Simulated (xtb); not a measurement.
C2H9AlS: geometry relaxation (part 1 of 5)

The run: geometry relaxation of C2H9AlS, SMILES [CH3][AlH-]([CH3])[SH2+]. Method and program: GFN2-xTB (xtb 6.7.1 later snapshot).

The geometry comes from this level: PBE0-D4/def2-TZVP.

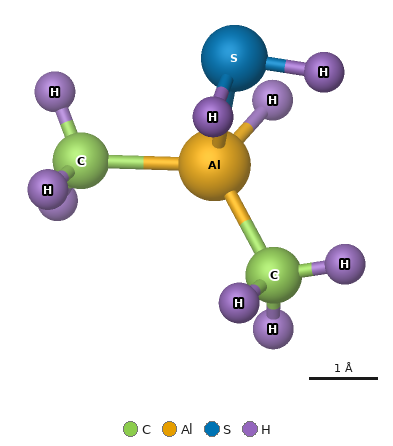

Figure 1. The starting structure (ball-and-stick view, seen at a tilt). Sticks mark near contacts.

### The input (struc.xyz)
```
13

C     -0.54700     1.60880    -0.46340
Al    -0.19010    -0.32270    -0.62900
C      1.65740    -0.97740    -0.44400
S     -1.08920    -1.14230     1.63640
H     -1.60800     1.83480    -0.31640
H      0.01140     2.07120     0.35760
H     -0.24260     2.13000    -1.37850
H     -1.24160    -1.20920    -1.45460
H      2.22480    -0.76610    -1.35770
H      2.19800    -0.49300     0.37590
H      1.70870    -2.05900    -0.28660
H     -0.57860    -0.17890     2.42310
H     -2.28270    -0.53100     1.55190
```

Run as:
```bash
xtb --opt vtight -u 0 -- struc.xyz | tee xtb.out
```

### The program's output
```
* xtb version 6.7.1
   ID    Z sym.   atoms
    1    6 C      1, 3
    2   13 Al     2
    3   16 S      4
    4    1 H      5-13

           -------------------------------------------------
          |                Calculation Setup                |
           -------------------------------------------------

          program call               : xtb --opt vtight -u 0 -- struc.xyz
          coordinate file            : struc.xyz
          omp threads                :                     1

           -------------------------------------------------
          |                 G F N 2 - x T B                 |
           -------------------------------------------------

      * Hamiltonian:
        H0-scaling (s, p, d)           1.850000    2.230000    2.230000
        zeta-weighting                 0.500000
      * Dispersion:
        s8                             2.700000
        a1                             0.520000
        a2                             5.000000
        s9                             5.000000
      * Repulsion:
        kExp                           1.500000    1.000000
        rExp                           1.000000
      * Coulomb:
        alpha                          2.000000
        third order                    shell-resolved
        anisotropic                    true
        a3                             3.000000
        a5                             4.000000
        cn-shift                       1.200000
        cn-exp                         4.000000
        max-rad                        5.000000

          ...................................................
          :                      SETUP                      :
          :.................................................:
          :  # basis functions                  37          :
          :  # atomic orbitals                  35          :
          :  # shells                           19          :
          :  # electrons                        26          :
          :  max. iterations                   250          :
          :  Hamiltonian                  GFN2-xTB          :
          :  restarted?                      false          :
          :  GBSA solvation                  false          :
          :  PC potential                    false          :
          :  electronic temp.          300.0000000     K    :
          :  accuracy                    1.0000000          :
          :  -> integral cutoff          0.2500000E+02      :
          :  -> integral neglect         0.1000000E-07      :
          :  -> SCF convergence          0.1000000E-05 Eh   :
          :  -> wf. convergence          0.1000000E-03 e    :
          :  Broyden damping             0.4000000          :
          :  net charge                          0          :
          :  unpaired electrons                  0          :
          ...................................................

 iter      E             dE          RMSdq      gap      omega  full diag
   1    -13.2548638 -0.132549E+02  0.119E+01    5.03       0.0  T
   2    -13.2853603 -0.304964E-01  0.789E+00    4.35       1.0  T
   3    -13.2760361  0.932412E-02  0.342E+00    3.04       1.0  T
   4    -13.2952955 -0.192594E-01  0.122E+00    3.02       1.0  T
   5    -13.2976649 -0.236944E-02  0.497E-01    3.25       1.0  T
   6    -13.2980046 -0.339700E-03  0.273E-01    3.24       1.0  T
   7    -13.2984330 -0.428400E-03  0.919E-02    3.28       1.0  T
   8    -13.2984058  0.272030E-04  0.897E-02    3.31       1.0  T
   9    -13.2984380 -0.321159E-04  0.460E-02    3.31       1.0  T
  10    -13.2984515 -0.135854E-04  0.650E-03    3.31       4.3  T
  11    -13.2984517 -0.140610E-06  0.116E-03    3.31      23.9  T
  12    -13.2984517  0.678675E-10  0.790E-04    3.31      35.1  T
  13    -13.2984517 -0.398573E-08  0.156E-04    3.31     177.6  T

   *** convergence criteria satisfied after 13 iterations ***

         #    Occupation            Energy/Eh            Energy/eV
      -------------------------------------------------------------
         1        2.0000           -0.7567853             -20.5932
       ...           ...                  ...                  ...
         7        2.0000           -0.4490974             -12.2206
         8        2.0000           -0.4446042             -12.0983
         9        2.0000           -0.4404857             -11.9862
        10        2.0000           -0.4394285             -11.9575
        11        2.0000           -0.4163732             -11.3301
        12        2.0000           -0.3647673              -9.9258
        13        2.0000           -0.3542469              -9.6395 (HOMO)
        14                         -0.2325163              -6.3271 (LUMO)
        15                         -0.1619553              -4.4070
        16                         -0.1251353              -3.4051
        17                         -0.1038354              -2.8255
        18                         -0.0892031              -2.4273
       ...                                ...                  ...
        35                          0.9458253              25.7372
      -------------------------------------------------------------
                  HL-Gap            0.1217306 Eh            3.3125 eV
             Fermi-level           -0.2933816 Eh           -7.9833 eV

 SCC (total)                   0 d,  0 h,  0 min,  0.010 sec
 SCC setup                      ...        0 min,  0.000 sec (  0.922%)
 Dispersion                     ...        0 min,  0.000 sec (  0.749%)
 classical contributions        ...        0 min,  0.000 sec (  0.135%)
 integral evaluation            ...        0 min,  0.001 sec ( 11.938%)
 iterations                     ...        0 min,  0.006 sec ( 58.719%)
 molecular gradient             ...        0 min,  0.003 sec ( 26.530%)
 printout                       ...        0 min,  0.000 sec (  0.846%)

         :::::::::::::::::::::::::::::::::::::::::::::::::::::
         ::                     SUMMARY                     ::
         :::::::::::::::::::::::::::::::::::::::::::::::::::::
         :: total energy             -13.156393070844 Eh    ::
         :: gradient norm              0.022633745571 Eh/a0 ::
         :: HOMO-LUMO gap              3.312457599525 eV    ::
         ::.................................................::
         :: SCC energy               -13.298424143630 Eh    ::
         :: -> isotropic ES            0.042374978055 Eh    ::
         :: -> anisotropic ES          0.008387634638 Eh    ::
         :: -> anisotropic XC         -0.001230081037 Eh    ::
         :: -> dispersion             -0.007156378652 Eh    ::
         :: repulsion energy           0.142031072786 Eh    ::
         :: add. restraining           0.000000000000 Eh    ::
         :: total charge               0.000000000000 e     ::
         :::::::::::::::::::::::::::::::::::::::::::::::::::::

      -----------------------------------------------------------
     |                   =====================                   |
     |                        A N C O P T                        |
     |                   =====================                   |
     |               Approximate Normal Coordinate               |
     |                Rational Function Optimizer                |
      -----------------------------------------------------------

          ...................................................
          :                      SETUP                      :
          :.................................................:
          :   optimization level         verytight          :
          :   max. optcycles                   260          :
          :   ANC micro-cycles                  20          :
          :   degrees of freedom                33          :
          :.................................................:
          :   RF solver                   davidson          :
          :   write xtbopt.log                true          :
          :   linear?                        false          :
          :   energy convergence         0.1000000E-06 Eh   :
          :   grad. convergence          0.2000000E-03 Eh/α :
          :   maximum RF displ.          1.0000000          :
          :   Hlow (freq-cutoff)         0.1000000E-01      :
          :   Hmax (freq-cutoff)         5.0000000          :
          :   S6 in model hess.         20.0000000          :
          ...................................................

generating ANC from exact Hessian ...
Using Lindh-Hessian (1995)
 Shifting diagonal of input Hessian by    1.0131482576306260E-002
 Lowest  eigenvalues of input Hessian
    0.010000    0.000000    0.000000    0.000000    0.000000    0.000000
    0.000000    0.010602    0.010725    0.011692    0.011759    0.012326
    0.012600    0.012941    0.014568    0.016413    0.031219    0.034170
 Highest eigenvalues
    0.813903    0.852185    1.029128    1.031186    1.046554    1.050555

........................................................................
.............................. CYCLE    1 ..............................
........................................................................

 iter      E             dE          RMSdq      gap      omega  full diag
   1    -13.2984517 -0.132985E+02  0.454E-05    3.31       0.0  T
   2    -13.2984517 -0.225242E-11  0.222E-05    3.31    1249.8  T
   3    -13.2984517 -0.792255E-12  0.161E-05    3.31    1723.5  T
     SCC iter.                  ...        0 min,  0.002 sec
     gradient                   ...        0 min,  0.003 sec
 * total energy  :   -13.1563931 Eh     change       -0.1563194E-10 Eh
   gradient norm :     0.0226338 Eh/α   predicted     0.0000000E+00 (-100.00%)
   displ. norm   :     0.3758071 α      lambda       -0.4813208E-02
   maximum displ.:     0.2156427 α      in ANC's #5, #8, #9, ...

........................................................................
.............................. CYCLE    2 ..............................
........................................................................

 iter      E             dE          RMSdq      gap      omega  full diag
   1    -13.2974617 -0.132975E+02  0.165E+00    3.48       0.0  T
   2    -13.2990036 -0.154186E-02  0.146E+00    3.56       1.0  T
   3    -13.2990520 -0.484234E-04  0.109E+00    3.62       1.0  T
   4    -13.2990417  0.103153E-04  0.124E-01    3.72       1.0  T
   5    -13.2990700 -0.283176E-04  0.474E-02    3.71       1.0  T
   6    -13.2990711 -0.110476E-05  0.203E-02    3.70       1.4  T
   7    -13.2990712 -0.617655E-07  0.892E-03    3.70       3.1  T
   8    -13.2990713 -0.114807E-06  0.676E-03    3.70       4.1  T
   9    -13.2990713 -0.867586E-08  0.284E-03    3.70       9.8  T
  10    -13.2990713 -0.256279E-08  0.308E-04    3.70      90.0  T
  11    -13.2990713 -0.472653E-10  0.817E-05    3.70     339.4  T
     SCC iter.                  ...        0 min,  0.004 sec
     gradient                   ...        0 min,  0.003 sec
 * total energy  :   -13.1581527 Eh     change       -0.1759610E-02 Eh
   gradient norm :     0.0147258 Eh/α   predicted    -0.2746491E-02 (  56.09%)
   displ. norm   :     0.2048677 α      lambda       -0.1675770E-02
   maximum displ.:     0.1368841 α      in ANC's #9, #14, #17, ...

........................................................................
.............................. CYCLE    3 ..............................
........................................................................

 iter      E             dE          RMSdq      gap      omega  full diag
   1    -13.2996670 -0.132997E+02  0.634E-01    3.71       0.0  T
   2    -13.2999653 -0.298320E-03  0.461E-01    3.66       1.0  T
   3    -13.2999776 -0.122825E-04  0.316E-01    3.63       1.0  T
   4    -13.2999678  0.983810E-05  0.685E-02    3.59       1.0  T
   5    -13.2999806 -0.128281E-04  0.265E-02    3.59       1.0  T
   6    -13.2999808 -0.162009E-06  0.944E-03    3.60       2.9  T
   7    -13.2999808 -0.456466E-07  0.633E-03    3.60       4.4  T
   8    -13.2999808 -0.257697E-07  0.242E-03    3.60      11.5  T
   9    -13.2999808 -0.182073E-08  0.734E-04    3.60      37.8  T
  10    -13.2999808 -0.922977E-10  0.136E-04    3.60     204.5  T
     SCC iter.                  ...        0 min,  0.004 sec
     gradient                   ...        0 min,  0.003 sec
 * total energy  :   -13.1590741 Eh     change       -0.9214597E-03 Eh
   gradient norm :     0.0056493 Eh/α   predicted    -0.8730505E-03 (  -5.25%)
   displ. norm   :     0.1410203 α      lambda       -0.2826376E-03
   maximum displ.:     0.0721303 α      in ANC's #3, #5, #4, ...

........................................................................
.............................. CYCLE    4 ..............................
........................................................................

 iter      E             dE          RMSdq      gap      omega  full diag
   1    -13.2998431 -0.132998E+02  0.175E-01    3.63       0.0  T
   2    -13.2998508 -0.768312E-05  0.112E-01    3.61       1.0  T
   3    -13.2998498  0.996972E-06  0.469E-02    3.60       1.0  T
   4    -13.2998520 -0.216122E-05  0.253E-02    3.60       1.1  T
   5    -13.2998523 -0.272792E-06  0.102E-02    3.60       2.7  T
   6    -13.2998523  0.126884E-07  0.592E-03    3.60       4.7  T
   7    -13.2998523 -0.487421E-07  0.138E-03    3.60      20.1  T
   8    -13.2998523 -0.620783E-09  0.472E-04    3.60      58.7  T
   9    -13.2998523 -0.253419E-09  0.982E-05    3.60     282.6  T
     SCC iter.                  ...        0 min,  0.003 sec
     gradient                   ...        0 min,  0.003 sec
 * total energy  :   -13.1592831 Eh     change       -0.2089541E-03 Eh
   gradient norm :     0.0031374 Eh/α   predicted    -0.1441300E-03 ( -31.02%)
   displ. norm   :     0.2370536 α      lambda       -0.2712352E-03
   maximum displ.:     0.1387241 α      in ANC's #3, #5, #4, ...

........................................................................
.............................. CYCLE    5 ..............................
........................................................................

 iter      E             dE          RMSdq      gap      omega  full diag
   1    -13.2991210 -0.132991E+02  0.197E-01    3.61       0.0  T
   2    -13.2991268 -0.582245E-05  0.116E-01    3.60       1.0  T
   3    -13.2991256  0.125036E-05  0.677E-02    3.60       1.0  T
   4    -13.2991286 -0.303678E-05  0.235E-02    3.60       1.2  T
   5    -13.2991287 -0.625533E-07  0.128E-02    3.60       2.2  T
   6    -13.2991287 -0.366324E-07  0.194E-03    3.60      14.3  T
   7    -13.2991287 -0.876430E-09  0.973E-04    3.60      28.5  T
   8    -13.2991287 -0.197366E-09  0.152E-04    3.60     181.9  T
     SCC iter.                  ...        0 min,  0.003 sec
     gradient                   ...        0 min,  0.003 sec
 * total energy  :   -13.1594597 Eh     change       -0.1765744E-03 Eh
   gradient norm :     0.0044395 Eh/α   predicted    -0.1432392E-03 ( -18.88%)
   displ. norm   :     0.1377861 α      lambda       -0.1158728E-03
   maximum displ.:     0.1010102 α      in ANC's #3, #8, #5, ...

........................................................................
.............................. CYCLE    6 ..............................
........................................................................
```

Time and hardware: the xtb run behind this (13 atoms in its input) took 0.26 s (wall time) on one thread of Arm Neoverse N1. The host was shared with other jobs, which can slow a run.
